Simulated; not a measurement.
# Layer-resolved density of states of I/Au(100)

The density of states of I/Au(100), projected onto the atoms of each layer (PBE-D3(BJ), 5 × 5 k-points in the plane). Symbols along the top name the layers, the dashed line is the Fermi level. The brightest or darkest 1 % of values share one colour.

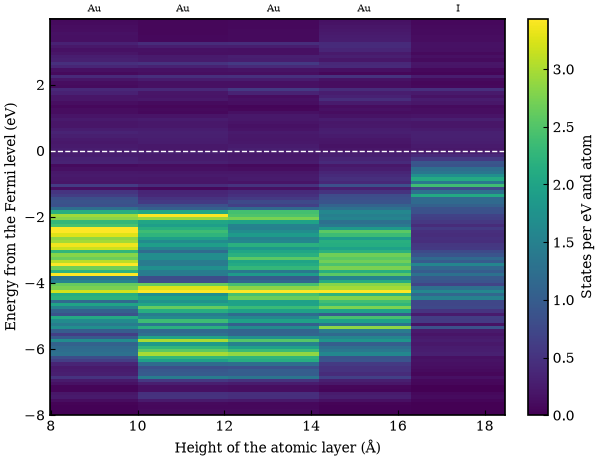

Within 1 eV of the Fermi level the I layer at 17.4 Å has the most states, 0.67 per eV and atom, and the Au layer at 13.1 Å the fewest, 0.21. There is one I atom to 16.6 Å² of surface. I sits on the upper face alone, in hollows; whether it would rather sit elsewhere isn't told here. The lower face is bare. Spin–orbit coupling is left out.

Values given without a source come from calculations.

Measured cost: 42 s on 8 threads of Intel Xeon 6975P-C (Granite Rapids), shared host (relaxation of atoms and DOS, PBE-D3(BJ), Au8I, 18 atoms, k-mesh 5×5×1, cutoff 420 eV).
